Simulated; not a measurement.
## Molecular dynamics of C$_{2}$H$_{8}$O$_{2}$Si (part 1 of 3)

C$_{2}$H$_{8}$O$_{2}$Si, computed with RKS PBE-D4/def2-SVP.

It belongs to a series of runs on one base structure; here: dynamics from the highest image of the converged band. Figures and captions count atoms from 1; the log counts them from 0 in places.

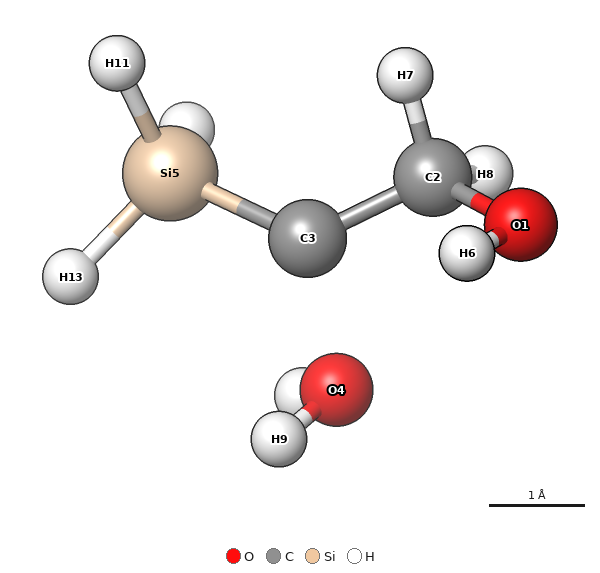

**Figure 1.** The structure as given in the input (ball-and-stick view, seen at a tilt; atoms are numbered from 1 in the order of the input).

The input:
```yaml
crystal:
  periodic: [false, false, false]
  atoms:
    - { symbol: O, position_ang: [-1.246839, 1.822517, 1.320318] }
    - { symbol: C, position_ang: [-1.057109, 0.502544, 0.834497] }
    - { symbol: C, position_ang: [0.259819, 0.218311, 0.248597] }
    - { symbol: O, position_ang: [0.207824, 1.052863, -1.35043] }
    - { symbol: Si, position_ang: [0.823841, -1.502734, -0.168347] }
    - { symbol: H, position_ang: [-0.348909, 2.093328, 1.602023] }
    - { symbol: H, position_ang: [-1.091494, -0.271473, 1.66091] }
    - { symbol: H, position_ang: [-1.953663, 0.277454, 0.203319] }
    - { symbol: H, position_ang: [1.136667, 1.361215, -1.345664] }
    - { symbol: H, position_ang: [0.129933, 0.433908, -2.110608] }
    - { symbol: H, position_ang: [1.232856, -2.188409, 1.107645] }
    - { symbol: H, position_ang: [-0.108755, -2.453079, -0.919346] }
    - { symbol: H, position_ang: [2.03633, -1.381048, -1.067913] }
basis:
  gaussian: { orbitals: def2-SVP }
hamiltonian:
  xc: pbe
  dispersion: d4
md:
  timestep: 0.5
  n_steps: 200
  ensemble: nve
  temperature: 300.0
  initial_velocities: maxwell_boltzmann
  seed: 11104
```

Launch command:
```bash
dft run input.yaml --threads 2 --pin off --max-ram 3072MiB --backend cpu --events-out ev --progress --plain --runs-dir out
```

Output:
```
Engine: dft, x86_64-unknown-linux-gnu
Functional definition: PBE
  parameter kappa = 0.804
  parameter beta = 0.06672455060314922
  exchange = pbe_x(kappa = kappa, mu = beta*pi^2/3)
  correlation = pbe_c(beta = beta)
1262 factors; their error is unknown
mean field evaluation 1: about -14144.3178 eV, gradient 6.4e1 eV
mean field evaluation 2: about -14066.7103 eV, gradient 1.6e2 eV
mean field evaluation 4: about -14152.9286 eV, gradient 1.3e1 eV
mean field evaluation 8: about -14153.4266 eV, gradient 3.8e-1 eV
mean field evaluation 16: about -14153.3535 eV, gradient 2.7e-3 eV
mean field -14153.35352699 eV, -520.1261486294 hartree, gradient 2.3e-5 eV, S^2 0.000000; 0 other end points of the search recorded, 0 dependent functions left out
the calculation of the forces begins
reference -14153.35356453 eV, -520.1261500090 hartree; 25, 25 occupied and 89, 89 virtual orbitals, 1262 factors
md step     0: t =     0.00 fs  T =   300.0 K  F+E_penalty+E_count = -14153.59993993 eV  E_kin = 0.426558 eV  conserved = -14153.17338194 eV  (31 SCF iters)
these checks for a lower state are left out or cut short: starts, cluster_reference, orbital_swaps, neighbouring_geometries, increment
1262 factors; their error is unknown
mean field -14153.34008217 eV, -520.1256545414 hartree, gradient 1.6e-5 eV, S^2 0.000000; 0 other end points of the search recorded, 0 dependent functions left out
the calculation of the forces begins
reference -14153.34011990 eV, -520.1256559279 hartree; 25, 25 occupied and 89, 89 virtual orbitals, 1262 factors
md step     1: t =     0.50 fs  T =   290.7 K  F+E_penalty+E_count = -14153.58632757 eV  E_kin = 0.413375 eV  conserved = -14153.17295217 eV  (32 SCF iters, 3 dispersion substeps)
[... from here on the SCF iterations and repeated set-up lines of each step are left out, up to the last step ...]
md step     2: t =     1.00 fs  T =   266.3 K  F+E_penalty+E_count = -14153.55081179 eV  E_kin = 0.378604 eV  conserved = -14153.17220750 eV  (32 SCF iters, 3 dispersion substeps)
md step     3: t =     1.50 fs  T =   234.3 K  F+E_penalty+E_count = -14153.50460458 eV  E_kin = 0.333172 eV  conserved = -14153.17143285 eV  (32 SCF iters, 3 dispersion substeps)
md step     4: t =     2.00 fs  T =   203.2 K  F+E_penalty+E_count = -14153.45969883 eV  E_kin = 0.288864 eV  conserved = -14153.17083444 eV  (32 SCF iters, 3 dispersion substeps)
md step     5: t =     2.50 fs  T =   179.3 K  F+E_penalty+E_count = -14153.42549332 eV  E_kin = 0.254965 eV  conserved = -14153.17052820 eV  (32 SCF iters, 3 dispersion substeps)
md step     6: t =     3.00 fs  T =   166.2 K  F+E_penalty+E_count = -14153.40682414 eV  E_kin = 0.236268 eV  conserved = -14153.17055588 eV  (32 SCF iters, 3 dispersion substeps)
md step     7: t =     3.50 fs  T =   163.4 K  F+E_penalty+E_count = -14153.40324720 eV  E_kin = 0.232353 eV  conserved = -14153.17089371 eV  (32 SCF iters, 3 dispersion substeps)
md step     8: t =     4.00 fs  T =   167.4 K  F+E_penalty+E_count = -14153.40946799 eV  E_kin = 0.238025 eV  conserved = -14153.17144325 eV  (32 SCF iters, 3 dispersion substeps)
md step     9: t =     4.50 fs  T =   172.3 K  F+E_penalty+E_count = -14153.41702809 eV  E_kin = 0.245011 eV  conserved = -14153.17201724 eV  (32 SCF iters, 3 dispersion substeps)
md step    10: t =     5.00 fs  T =   172.3 K  F+E_penalty+E_count = -14153.41737318 eV  E_kin = 0.245018 eV  conserved = -14153.17235479 eV  (32 SCF iters, 3 dispersion substeps)
md step    11: t =     5.50 fs  T =   164.4 K  F+E_penalty+E_count = -14153.40590780 eV  E_kin = 0.233689 eV  conserved = -14153.17221880 eV  (32 SCF iters, 3 dispersion substeps)
md step    12: t =     6.00 fs  T =   150.4 K  F+E_penalty+E_count = -14153.38544473 eV  E_kin = 0.213867 eV  conserved = -14153.17157814 eV  (31 SCF iters, 3 dispersion substeps)
md step    13: t =     6.50 fs  T =   137.5 K  F+E_penalty+E_count = -14153.36632482 eV  E_kin = 0.195567 eV  conserved = -14153.17075767 eV  (32 SCF iters, 3 dispersion substeps)
md step    14: t =     7.00 fs  T =   134.3 K  F+E_penalty+E_count = -14153.36124778 eV  E_kin = 0.190924 eV  conserved = -14153.17032352 eV  (32 SCF iters, 3 dispersion substeps)
md step    15: t =     7.50 fs  T =   145.0 K  F+E_penalty+E_count = -14153.37678936 eV  E_kin = 0.206130 eV  conserved = -14153.17065928 eV  (32 SCF iters, 3 dispersion substeps)
md step    16: t =     8.00 fs  T =   166.1 K  F+E_penalty+E_count = -14153.40781286 eV  E_kin = 0.236207 eV  conserved = -14153.17160589 eV  (32 SCF iters, 3 dispersion substeps)
md step    17: t =     8.50 fs  T =   187.9 K  F+E_penalty+E_count = -14153.43982314 eV  E_kin = 0.267234 eV  conserved = -14153.17258948 eV  (32 SCF iters, 3 dispersion substeps)
md step    18: t =     9.00 fs  T =   200.0 K  F+E_penalty+E_count = -14153.45746932 eV  E_kin = 0.284382 eV  conserved = -14153.17308736 eV  (32 SCF iters, 3 dispersion substeps)
md step    19: t =     9.50 fs  T =   196.6 K  F+E_penalty+E_count = -14153.45253599 eV  E_kin = 0.279596 eV  conserved = -14153.17294017 eV  (32 SCF iters, 3 dispersion substeps)
md step    20: t =    10.00 fs  T =   178.9 K  F+E_penalty+E_count = -14153.42670693 eV  E_kin = 0.254395 eV  conserved = -14153.17231187 eV  (32 SCF iters, 3 dispersion substeps)
md step    21: t =    10.50 fs  T =   153.2 K  F+E_penalty+E_count = -14153.38932948 eV  E_kin = 0.217832 eV  conserved = -14153.17149765 eV  (32 SCF iters, 3 dispersion substeps)
md step    22: t =    11.00 fs  T =   128.1 K  F+E_penalty+E_count = -14153.35294944 eV  E_kin = 0.182183 eV  conserved = -14153.17076671 eV  (32 SCF iters, 3 dispersion substeps)
md step    23: t =    11.50 fs  T =   111.6 K  F+E_penalty+E_count = -14153.32901381 eV  E_kin = 0.158707 eV  conserved = -14153.17030717 eV  (32 SCF iters, 3 dispersion substeps)
md step    24: t =    12.00 fs  T =   108.7 K  F+E_penalty+E_count = -14153.32477453 eV  E_kin = 0.154553 eV  conserved = -14153.17022140 eV  (32 SCF iters, 3 dispersion substeps)
md step    25: t =    12.50 fs  T =   120.3 K  F+E_penalty+E_count = -14153.34158366 eV  E_kin = 0.171053 eV  conserved = -14153.17053108 eV  (32 SCF iters, 3 dispersion substeps)
md step    26: t =    13.00 fs  T =   143.0 K  F+E_penalty+E_count = -14153.37455938 eV  E_kin = 0.203388 eV  conserved = -14153.17117095 eV  (32 SCF iters, 3 dispersion substeps)
md step    27: t =    13.50 fs  T =   170.0 K  F+E_penalty+E_count = -14153.41371446 eV  E_kin = 0.241740 eV  conserved = -14153.17197476 eV  (32 SCF iters, 3 dispersion substeps)
md step    28: t =    14.00 fs  T =   192.7 K  F+E_penalty+E_count = -14153.44670681 eV  E_kin = 0.274031 eV  conserved = -14153.17267592 eV  (32 SCF iters, 3 dispersion substeps)
md step    29: t =    14.50 fs  T =   204.0 K  F+E_penalty+E_count = -14153.46308098 eV  E_kin = 0.290115 eV  conserved = -14153.17296548 eV  (32 SCF iters, 3 dispersion substeps)
md step    30: t =    15.00 fs  T =   201.4 K  F+E_penalty+E_count = -14153.45896544 eV  E_kin = 0.286322 eV  conserved = -14153.17264330 eV  (32 SCF iters, 3 dispersion substeps)
md step    31: t =    15.50 fs  T =   188.5 K  F+E_penalty+E_count = -14153.43986236 eV  E_kin = 0.268044 eV  conserved = -14153.17181792 eV  (32 SCF iters, 3 dispersion substeps)
md step    32: t =    16.00 fs  T =   174.2 K  F+E_penalty+E_count = -14153.41867261 eV  E_kin = 0.247707 eV  conserved = -14153.17096602 eV  (32 SCF iters, 3 dispersion substeps)
md step    33: t =    16.50 fs  T =   167.2 K  F+E_penalty+E_count = -14153.40838178 eV  E_kin = 0.237726 eV  conserved = -14153.17065586 eV  (32 SCF iters, 3 dispersion substeps)
md step    34: t =    17.00 fs  T =   170.6 K  F+E_penalty+E_count = -14153.41362795 eV  E_kin = 0.242542 eV  conserved = -14153.17108563 eV  (32 SCF iters, 3 dispersion substeps)
md step    35: t =    17.50 fs  T =   180.0 K  F+E_penalty+E_count = -14153.42782339 eV  E_kin = 0.255921 eV  conserved = -14153.17190270 eV  (32 SCF iters, 3 dispersion substeps)
md step    36: t =    18.00 fs  T =   186.9 K  F+E_penalty+E_count = -14153.43830615 eV  E_kin = 0.265772 eV  conserved = -14153.17253440 eV  (32 SCF iters, 3 dispersion substeps)
md step    37: t =    18.50 fs  T =   184.4 K  F+E_penalty+E_count = -14153.43489265 eV  E_kin = 0.262259 eV  conserved = -14153.17263321 eV  (32 SCF iters, 3 dispersion substeps)
md step    38: t =    19.00 fs  T =   171.0 K  F+E_penalty+E_count = -14153.41535026 eV  E_kin = 0.243128 eV  conserved = -14153.17222178 eV  (32 SCF iters, 3 dispersion substeps)
md step    39: t =    19.50 fs  T =   150.4 K  F+E_penalty+E_count = -14153.38540705 eV  E_kin = 0.213862 eV  conserved = -14153.17154498 eV  (32 SCF iters, 3 dispersion substeps)
md step    40: t =    20.00 fs  T =   129.6 K  F+E_penalty+E_count = -14153.35520097 eV  E_kin = 0.184324 eV  conserved = -14153.17087674 eV  (32 SCF iters, 3 dispersion substeps)
md step    41: t =    20.50 fs  T =   115.8 K  F+E_penalty+E_count = -14153.33503204 eV  E_kin = 0.164615 eV  conserved = -14153.17041691 eV  (32 SCF iters, 3 dispersion substeps)
md step    42: t =    21.00 fs  T =   113.8 K  F+E_penalty+E_count = -14153.33210293 eV  E_kin = 0.161828 eV  conserved = -14153.17027486 eV  (32 SCF iters, 3 dispersion substeps)
md step    43: t =    21.50 fs  T =   125.3 K  F+E_penalty+E_count = -14153.34865904 eV  E_kin = 0.178175 eV  conserved = -14153.17048420 eV  (32 SCF iters, 3 dispersion substeps)
md step    44: t =    22.00 fs  T =   148.0 K  F+E_penalty+E_count = -14153.38139700 eV  E_kin = 0.210385 eV  conserved = -14153.17101163 eV  (32 SCF iters, 3 dispersion substeps)
md step    45: t =    22.50 fs  T =   176.0 K  F+E_penalty+E_count = -14153.42203612 eV  E_kin = 0.250287 eV  conserved = -14153.17174920 eV  (32 SCF iters, 3 dispersion substeps)
md step    46: t =    23.00 fs  T =   201.6 K  F+E_penalty+E_count = -14153.45915110 eV  E_kin = 0.286651 eV  conserved = -14153.17250030 eV  (32 SCF iters, 3 dispersion substeps)
md step    47: t =    23.50 fs  T =   216.9 K  F+E_penalty+E_count = -14153.48138368 eV  E_kin = 0.308388 eV  conserved = -14153.17299532 eV  (32 SCF iters, 3 dispersion substeps)
md step    48: t =    24.00 fs  T =   217.1 K  F+E_penalty+E_count = -14153.48165344 eV  E_kin = 0.308671 eV  conserved = -14153.17298202 eV  (32 SCF iters, 3 dispersion substeps)
md step    49: t =    24.50 fs  T =   202.9 K  F+E_penalty+E_count = -14153.46088642 eV  E_kin = 0.288494 eV  conserved = -14153.17239285 eV  (32 SCF iters, 3 dispersion substeps)
md step    50: t =    25.00 fs  T =   180.9 K  F+E_penalty+E_count = -14153.42873874 eV  E_kin = 0.257247 eV  conserved = -14153.17149157 eV  (32 SCF iters, 3 dispersion substeps)
md step    51: t =    25.50 fs  T =   160.7 K  F+E_penalty+E_count = -14153.39935673 eV  E_kin = 0.228562 eV  conserved = -14153.17079507 eV  (32 SCF iters, 3 dispersion substeps)
md step    52: t =    26.00 fs  T =   149.7 K  F+E_penalty+E_count = -14153.38354522 eV  E_kin = 0.212824 eV  conserved = -14153.17072150 eV  (32 SCF iters, 3 dispersion substeps)
md step    53: t =    26.50 fs  T =   148.6 K  F+E_penalty+E_count = -14153.38258334 eV  E_kin = 0.211343 eV  conserved = -14153.17124041 eV  (32 SCF iters, 3 dispersion substeps)
md step    54: t =    27.00 fs  T =   152.4 K  F+E_penalty+E_count = -14153.38863697 eV  E_kin = 0.216719 eV  conserved = -14153.17191755 eV  (31 SCF iters, 3 dispersion substeps)
md step    55: t =    27.50 fs  T =   153.9 K  F+E_penalty+E_count = -14153.39115680 eV  E_kin = 0.218860 eV  conserved = -14153.17229712 eV  (31 SCF iters, 3 dispersion substeps)
md step    56: t =    28.00 fs  T =   148.8 K  F+E_penalty+E_count = -14153.38378917 eV  E_kin = 0.211576 eV  conserved = -14153.17221274 eV  (31 SCF iters, 3 dispersion substeps)
md step    57: t =    28.50 fs  T =   137.4 K  F+E_penalty+E_count = -14153.36717801 eV  E_kin = 0.195388 eV  conserved = -14153.17179022 eV  (31 SCF iters, 3 dispersion substeps)
md step    58: t =    29.00 fs  T =   123.8 K  F+E_penalty+E_count = -14153.34734056 eV  E_kin = 0.176068 eV  conserved = -14153.17127273 eV  (32 SCF iters, 3 dispersion substeps)
md step    59: t =    29.50 fs  T =   113.4 K  F+E_penalty+E_count = -14153.33204707 eV  E_kin = 0.161178 eV  conserved = -14153.17086870 eV  (32 SCF iters, 3 dispersion substeps)
md step    60: t =    30.00 fs  T =   110.3 K  F+E_penalty+E_count = -14153.32751730 eV  E_kin = 0.156820 eV  conserved = -14153.17069696 eV  (32 SCF iters, 3 dispersion substeps)
md step    61: t =    30.50 fs  T =   116.5 K  F+E_penalty+E_count = -14153.33642020 eV  E_kin = 0.165626 eV  conserved = -14153.17079435 eV  (32 SCF iters, 3 dispersion substeps)
md step    62: t =    31.00 fs  T =   130.8 K  F+E_penalty+E_count = -14153.35717941 eV  E_kin = 0.186040 eV  conserved = -14153.17113950 eV  (32 SCF iters, 3 dispersion substeps)
md step    63: t =    31.50 fs  T =   149.5 K  F+E_penalty+E_count = -14153.38429084 eV  E_kin = 0.212627 eV  conserved = -14153.17166345 eV  (32 SCF iters, 3 dispersion substeps)
md step    64: t =    32.00 fs  T =   166.9 K  F+E_penalty+E_count = -14153.40950083 eV  E_kin = 0.237262 eV  conserved = -14153.17223900 eV  (32 SCF iters, 3 dispersion substeps)
md step    65: t =    32.50 fs  T =   176.7 K  F+E_penalty+E_count = -14153.42391722 eV  E_kin = 0.251236 eV  conserved = -14153.17268080 eV  (32 SCF iters, 3 dispersion substeps)
md step    66: t =    33.00 fs  T =   174.6 K  F+E_penalty+E_count = -14153.42101290 eV  E_kin = 0.248239 eV  conserved = -14153.17277404 eV  (32 SCF iters, 3 dispersion substeps)
md step    67: t =    33.50 fs  T =   160.0 K  F+E_penalty+E_count = -14153.39990603 eV  E_kin = 0.227526 eV  conserved = -14153.17237997 eV  (32 SCF iters, 3 dispersion substeps)
md step    68: t =    34.00 fs  T =   137.6 K  F+E_penalty+E_count = -14153.36728944 eV  E_kin = 0.195713 eV  conserved = -14153.17157622 eV  (32 SCF iters, 3 dispersion substeps)
md step    69: t =    34.50 fs  T =   116.2 K  F+E_penalty+E_count = -14153.33596181 eV  E_kin = 0.165245 eV  conserved = -14153.17071719 eV  (32 SCF iters, 3 dispersion substeps)
md step    70: t =    35.00 fs  T =   104.8 K  F+E_penalty+E_count = -14153.31927379 eV  E_kin = 0.148997 eV  conserved = -14153.17027631 eV  (32 SCF iters, 3 dispersion substeps)
md step    71: t =    35.50 fs  T =   107.9 K  F+E_penalty+E_count = -14153.32398888 eV  E_kin = 0.153473 eV  conserved = -14153.17051629 eV  (32 SCF iters, 3 dispersion substeps)
md step    72: t =    36.00 fs  T =   123.2 K  F+E_penalty+E_count = -14153.34641341 eV  E_kin = 0.175148 eV  conserved = -14153.17126549 eV  (32 SCF iters, 3 dispersion substeps)
md step    73: t =    36.50 fs  T =   142.7 K  F+E_penalty+E_count = -14153.37495537 eV  E_kin = 0.202903 eV  conserved = -14153.17205209 eV  (32 SCF iters, 3 dispersion substeps)
md step    74: t =    37.00 fs  T =   158.0 K  F+E_penalty+E_count = -14153.39717733 eV  E_kin = 0.224712 eV  conserved = -14153.17246544 eV  (32 SCF iters, 3 dispersion substeps)
md step    75: t =    37.50 fs  T =   164.4 K  F+E_penalty+E_count = -14153.40610547 eV  E_kin = 0.233711 eV  conserved = -14153.17239428 eV  (32 SCF iters, 3 dispersion substeps)
md step    76: t =    38.00 fs  T =   161.9 K  F+E_penalty+E_count = -14153.40219465 eV  E_kin = 0.230205 eV  conserved = -14153.17199000 eV  (32 SCF iters, 3 dispersion substeps)
md step    77: t =    38.50 fs  T =   154.6 K  F+E_penalty+E_count = -14153.39125911 eV  E_kin = 0.219762 eV  conserved = -14153.17149662 eV  (32 SCF iters, 3 dispersion substeps)
md step    78: t =    39.00 fs  T =   147.5 K  F+E_penalty+E_count = -14153.38078842 eV  E_kin = 0.209672 eV  conserved = -14153.17111632 eV  (32 SCF iters, 3 dispersion substeps)
md step    79: t =    39.50 fs  T =   144.7 K  F+E_penalty+E_count = -14153.37671841 eV  E_kin = 0.205754 eV  conserved = -14153.17096413 eV  (32 SCF iters, 3 dispersion substeps)
md step    80: t =    40.00 fs  T =   148.0 K  F+E_penalty+E_count = -14153.38150364 eV  E_kin = 0.210432 eV  conserved = -14153.17107203 eV  (32 SCF iters, 3 dispersion substeps)
md step    81: t =    40.50 fs  T =   156.2 K  F+E_penalty+E_count = -14153.39352754 eV  E_kin = 0.222121 eV  conserved = -14153.17140638 eV  (32 SCF iters, 3 dispersion substeps)
md step    82: t =    41.00 fs  T =   165.8 K  F+E_penalty+E_count = -14153.40764558 eV  E_kin = 0.235773 eV  conserved = -14153.17187218 eV  (32 SCF iters, 3 dispersion substeps)
md step    83: t =    41.50 fs  T =   171.9 K  F+E_penalty+E_count = -14153.41674393 eV  E_kin = 0.244426 eV  conserved = -14153.17231784 eV  (32 SCF iters, 3 dispersion substeps)
md step    84: t =    42.00 fs  T =   169.9 K  F+E_penalty+E_count = -14153.41418970 eV  E_kin = 0.241632 eV  conserved = -14153.17255803 eV  (32 SCF iters, 3 dispersion substeps)
md step    85: t =    42.50 fs  T =   157.8 K  F+E_penalty+E_count = -14153.39673942 eV  E_kin = 0.224301 eV  conserved = -14153.17243823 eV  (32 SCF iters, 3 dispersion substeps)
md step    86: t =    43.00 fs  T =   137.1 K  F+E_penalty+E_count = -14153.36685075 eV  E_kin = 0.194920 eV  conserved = -14153.17193059 eV  (32 SCF iters, 3 dispersion substeps)
md step    87: t =    43.50 fs  T =   113.7 K  F+E_penalty+E_count = -14153.33292655 eV  E_kin = 0.161720 eV  conserved = -14153.17120683 eV  (32 SCF iters, 3 dispersion substeps)
md step    88: t =    44.00 fs  T =    95.6 K  F+E_penalty+E_count = -14153.30651919 eV  E_kin = 0.135922 eV  conserved = -14153.17059694 eV  (32 SCF iters, 3 dispersion substeps)
md step    89: t =    44.50 fs  T =    89.2 K  F+E_penalty+E_count = -14153.29719182 eV  E_kin = 0.126766 eV  conserved = -14153.17042628 eV  (32 SCF iters, 3 dispersion substeps)
md step    90: t =    45.00 fs  T =    96.2 K  F+E_penalty+E_count = -14153.30757260 eV  E_kin = 0.136768 eV  conserved = -14153.17080451 eV  (32 SCF iters, 3 dispersion substeps)
md step    91: t =    45.50 fs  T =   112.7 K  F+E_penalty+E_count = -14153.33174754 eV  E_kin = 0.160223 eV  conserved = -14153.17152501 eV  (32 SCF iters, 3 dispersion substeps)
md step    92: t =    46.00 fs  T =   131.0 K  F+E_penalty+E_count = -14153.35839909 eV  E_kin = 0.186203 eV  conserved = -14153.17219615 eV  (32 SCF iters, 3 dispersion substeps)
md step    93: t =    46.50 fs  T =   143.6 K  F+E_penalty+E_count = -14153.37672239 eV  E_kin = 0.204211 eV  conserved = -14153.17251112 eV  (32 SCF iters, 3 dispersion substeps)
md step    94: t =    47.00 fs  T =   146.8 K  F+E_penalty+E_count = -14153.38119531 eV  E_kin = 0.208788 eV  conserved = -14153.17240761 eV  (32 SCF iters, 3 dispersion substeps)
md step    95: t =    47.50 fs  T =   141.2 K  F+E_penalty+E_count = -14153.37276050 eV  E_kin = 0.200737 eV  conserved = -14153.17202313 eV  (32 SCF iters, 3 dispersion substeps)
md step    96: t =    48.00 fs  T =   130.4 K  F+E_penalty+E_count = -14153.35690155 eV  E_kin = 0.185342 eV  conserved = -14153.17156000 eV  (32 SCF iters, 3 dispersion substeps)
md step    97: t =    48.50 fs  T =   119.1 K  F+E_penalty+E_count = -14153.34055884 eV  E_kin = 0.169373 eV  conserved = -14153.17118569 eV  (32 SCF iters, 3 dispersion substeps)
md step    98: t =    49.00 fs  T =   111.4 K  F+E_penalty+E_count = -14153.32945524 eV  E_kin = 0.158456 eV  conserved = -14153.17099972 eV  (32 SCF iters, 3 dispersion substeps)
md step    99: t =    49.50 fs  T =   109.3 K  F+E_penalty+E_count = -14153.32645605 eV  E_kin = 0.155423 eV  conserved = -14153.17103266 eV  (32 SCF iters, 3 dispersion substeps)
md step   100: t =    50.00 fs  T =   112.4 K  F+E_penalty+E_count = -14153.33102183 eV  E_kin = 0.159764 eV  conserved = -14153.17125795 eV  (31 SCF iters, 3 dispersion substeps)
```

The PBE-D4/def2-SVP dynamics run behind this (13 atoms in its input) needed 3.7 min of wall time on 2 threads of Intel Xeon 6975P-C (Granite Rapids), with a peak memory of 0.16 GiB. The host was shared, so the time is rough. The program was a development build.
